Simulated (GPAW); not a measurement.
# Alpha-Al2Se3 ferroelectric layer monolayer: work function by functional and basis, part 3 of 3

How far do functional and basis move the work function of alpha-Al2Se3 ferroelectric layer monolayer? Where a layer proves gapped, the work function hangs on where the smearing puts the Fermi level, and the band edges take its place.

GPAW 26.7.0; GPAW, PAW setups; layer in a repeated cell with vacuum, relaxation of atoms and in-plane cell (the session's first sound run).

So far, upper work function (eV): step 3 (the slab's potential, PBE, GPAW) 5.63; step 6 (RPBE) 5.54; step 7 (GPAW, PAW setups) 6.08; step 8 (revPBE) 5.54; step 9 (mode fd, grid spacing 0.18 Å, PBE, GPAW) 5.63.

## (10) Atomic orbitals: mode = "lcao"

Level of this step: GPAW, PAW setups; slab in vacuum (GPAW).

Atom-centred orbitals end a few angstrom from the surface, which tests how much the density's tail matters.

File run.py:

```python
import json
import numpy as np
from ase import Atoms
from gpaw import GPAW

slab = Atoms(
    ['Se', 'Al', 'Se', 'Al', 'Se'],
    positions=[
        [-0.00000, -0.00000, 7.00000],
        [-0.00000, 2.18803, 8.13295],
        [-0.00000, 2.18803, 10.46756],
        [1.89489, 1.09402, 12.04588],
        [0.00000, 0.00000, 13.27187]],
    cell=[[3.78978, -0.0, 0.0], [-1.89489, 3.28205, 0.0], [0.0, 0.0, 20.2719]],
    pbc=[True, True, False])

slab.calc = GPAW(mode='lcao', basis='dzp', h=0.18, xc='PBE', kpts={'size': (9, 9, 1), 'gamma': True},
                 occupations={'name': 'fermi-dirac', 'width': 0.05}, nbands='120%',
                 convergence={'density': 1e-05}, maxiter=200,
                 poissonsolver={'dipolelayer': 'xy'},
                 symmetry={'tolerance': 1e-3}, txt='slab.txt')
result = {}
energy = slab.get_potential_energy()
fermi = slab.calc.get_fermi_level()
v = slab.calc.get_electrostatic_potential().mean((0, 1)) - fermi
n = slab.calc.get_pseudo_density().mean((0, 1))
L = slab.cell[2, 2]
z = np.arange(len(v)) * L / len(v)
low, high = slab.positions[:, 2].min(), slab.positions[:, 2].max()
below, above = np.interp([low - 4.8, high + 4.8], z, v)
slopes = [np.interp(x, z, np.gradient(v, z)) for x in (low - 4.8, high + 4.8)]
eps = np.array([[slab.calc.get_eigenvalues(k, s) for k in range(len(slab.calc.get_ibz_k_points()))]
                for s in range(slab.calc.get_number_of_spins())]) - fermi
top, bottom = eps[eps < 0].max(), eps[eps > 0].min()
dipole = slab.get_dipole_moment()[2]
print(f'energy {energy:.4f} eV, Fermi level {fermi:.4f} eV, dipole {dipole:.5f} e A')
print(f'potential 4.8 A off the faces, from the Fermi level: lower {below:.4f} eV, upper {above:.4f} eV')
print(f'slope of the potential there: lower {slopes[0]:.5f}, upper {slopes[1]:.5f} eV/A')
print(f'nearest levels on the mesh: {top:.4f} and {bottom:.4f} eV')
print('magnetic moment', round(slab.get_magnetic_moment(), 3))
result.update(energy=energy, fermi=fermi, dipole=dipole, below=below, above=above, slopes=slopes, edges=[top, bottom],
              z=z.tolist(), v=v.tolist(), n=n.tolist(), positions=slab.positions.tolist(),
              forces=slab.get_forces(apply_constraint=False).tolist(), moments=slab.get_magnetic_moments().tolist())
json.dump(result, open('result.json', 'w'))
```

The run is started by

```
OMP_NUM_THREADS=1 OPENBLAS_NUM_THREADS=1 python run.py
```

What it wrote:

```text
energy -21.2766 eV, Fermi level -4.5242 eV, dipole -0.12742 e A
potential 4.8 A off the faces, from the Fermi level: lower 3.5973 eV, upper 5.4510 eV
slope of the potential there: lower 0.00000, upper 0.00000 eV/A
nearest levels on the mesh: -0.8580 and 0.8520 eV
magnetic moment 0.0
```

Run time: 98 s. Hardware: 1 thread of AMD EPYC 7R13 (Zen 3), shared host; peak memory 0.32 GiB.

Numbers from this step:

* dipole along the normal: -0.1274 e·Å
* levels nearest the Fermi level on the mesh: -0.8580, 0.8520 eV from the Fermi level
* upper work function: 5.451 eV
* lower work function: 3.597 eV
* upper ionisation energy: 6.309 eV

The electrostatic potential energy of an electron (without an applied field's), less the Fermi level, planar mean oscillates, so the rows of the table below give means over windows of 2 Å about each position, cut where the curve ends. Its maxima inside the range that stand out by 2 % of the span (Å: eV): 7.7: -9.24, 9.4: 1.45, 11.3: -3.08, 12.6: -6.38. Its minima: 7.1: -17.3, 8.1: -10.1, 10.5: -14.5, 12.0: -8.43, 13.2: -15.0.

Electrostatic potential energy of an electron (without an applied field's), less the Fermi level, planar mean against z; means over each step:

```
z (Å)  electrostatic potential energy of an electron (without an applied field's), less the Fermi level, planar mean (eV)
    0                                                                                                                3.64
    2                                                                                                                3.60
    4                                                                                                                3.59
    6                                                                                                               -1.79
    8                                                                                                               -8.87
   10                                                                                                               -5.14
   12                                                                                                               -6.41
   14                                                                                                               -2.47
   16                                                                                                                5.43
   18                                                                                                                5.45
   20                                                                                                                5.45
```

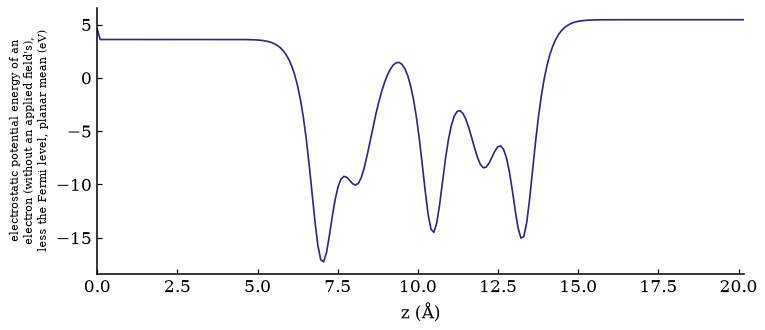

Electrostatic potential energy of an electron (without an applied field's), less the Fermi level, planar mean against z.

The highest filled level lies 0.858 eV under the Fermi level, so the ionisation energy from the upper face is 5.451 + 0.858 = 6.309 eV, against 6.481 eV in the base run.

## (11) All levels side by side

Times are for 1 thread of AMD EPYC 7R13 (Zen 3), shared host. The series side by side:

```
no.         run  upper ionisation energy (eV)     time  memory (GiB)
  1          pw                         6.481     30 s           0.2
  2  optPBE vdW                         6.722     45 s          0.36
  3         LDA                         6.690     32 s           0.2
  4        RPBE                         6.417     30 s           0.2
  5     vdW DF2                         6.851     58 s          0.36
  6      revPBE                         6.409     27 s           0.2
  7          fd                         6.480  1.9 min          0.55
  8        lcao                         6.309     98 s          0.32
```

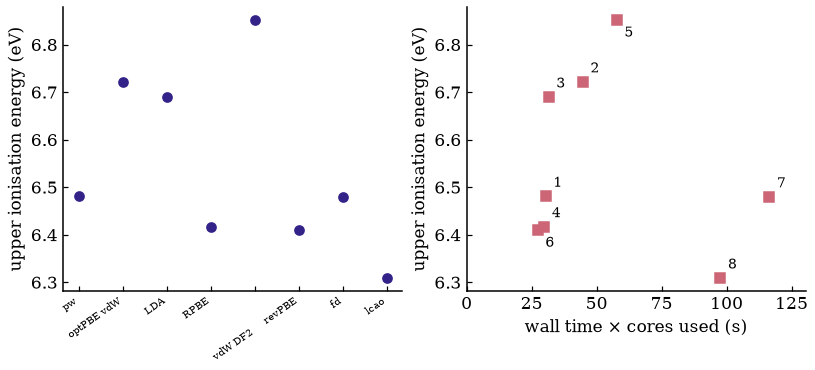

The series as plots; the last panel sets the first result against cost, with the runs numbered as in the table.

## (12) Side by side

Results and costs are gathered.

This step: comparison of work functions, dipole and cost (GPAW 26.7.0).

Ladder, by row:

```
      step  code  work function, upper (eV)  work function, lower (eV)  dipole (e Å)  wall time (s)  peak memory (GiB)  threads
        pw  GPAW                      5.632                      3.877       -0.1205          30.39                0.2        1
optPBE-vdW  GPAW                      5.831                      4.041       -0.1229          44.67               0.36        1
       LDA  GPAW                      5.889                      4.178       -0.1174          31.54                0.2        1
      RPBE  GPAW                      5.537                      3.745       -0.1229          29.82                0.2        1
   vdW-DF2  GPAW                      6.079                      4.313       -0.1211          57.72               0.36        1
    revPBE  GPAW                      5.536                      3.752       -0.1224          27.32                0.2        1
        fd  GPAW                      5.631                      3.876       -0.1206          116.4               0.55        1
      lcao  GPAW                      5.451                      3.597       -0.1274          97.57               0.32        1
```

## (13) A changed run

One more run, with changed settings.

This step: GPAW, PAW setups; slab in vacuum (GPAW 26.7.0).

run.py, as its differences from that of step 10:

```diff
@@ -3,3 +3,3 @@
 from ase import Atoms
-from gpaw import GPAW
+from gpaw import GPAW, PW
 
@@ -16,5 +16,5 @@
 
-slab.calc = GPAW(mode='lcao', basis='dzp', h=0.18, xc='PBE', kpts={'size': (9, 9, 1), 'gamma': True},
-                 occupations={'name': 'fermi-dirac', 'width': 0.05}, nbands='120%',
-                 convergence={'density': 1e-05}, maxiter=200,
+slab.calc = GPAW(mode=PW(400), xc='pbe96', kpts={'size': (9, 9, 1), 'gamma': True},
+                 occupations={'name': 'fermi-dirac', 'width': 0.05}, nbands='200%',
+                 convergence={'density': 1e-05}, maxiter=75,
                  poissonsolver={'dipolelayer': 'xy'},
```

What it wrote:

```text
NameError: Unknown functional: pbe96.
```

Elapsed: 1.3 s, on 1 thread; peak memory 0.1 GiB.

The input was rejected at the start.

The program's message: “NameError: Unknown functional: pbe96.”

The change that led to it: xc = "pbe96".

## (14) Summary of results

```yaml
work_function_upper_and_lower_face_fermi_level_placed_in_the_gap_by_the_smearing: 5.632 and 3.877 eV
ionisation_energy_from_the_upper_face_highest_filled_level_on_the_mesh: 6.48 eV
electron_affinity_from_the_upper_face_lowest_empty_kohn_sham_level_on_the_mesh: 4.79 eV
dipole_along_the_normal: -0.120 e Å
```

With plane waves and PBE the ionisation energy from the upper face is 6.48 eV and the Kohn-Sham electron affinity 4.79 eV. The two faces differ by 1.8 eV, the step that the slab's dipole makes (e p/(ε0 A) gives 1.8 eV), so the dipole layer is needed. The levels nearest the Fermi level on the mesh lie 1.69 eV apart, so the slab is gapped there: the smearing puts the Fermi level inside the gap, and from either face the ionisation energy is the work function plus 0.85 eV. Both are Kohn-Sham levels on the mesh, and semilocal gaps are too small, so the affinity tends to come out too large and the ionisation energy too small. Work functions of a gapped slab move with the place of the Fermi level in the gap; over the runs without a planted fault the highest filled level on the mesh lies 6.31 (lcao) to 6.85 eV (vdW-DF2) under the upper vacuum level. The relaxation of atoms and cell ran in a fully periodic cell without the dipole layer, so the atoms of this polar layer felt a small spurious field. The layer's cell and atoms come from the relaxation; spin-orbit coupling and temperature are left out.

[Logs are printed without paths, hosts, clocks, repeated set-up lines and the standing remarks that a program may print on its own settings, such as how far it seeks lower states.]

[Hosts, paths, dates, database ids (printed as entryN), source tags and the programs' standing remarks are cut or masked in the printed files.]
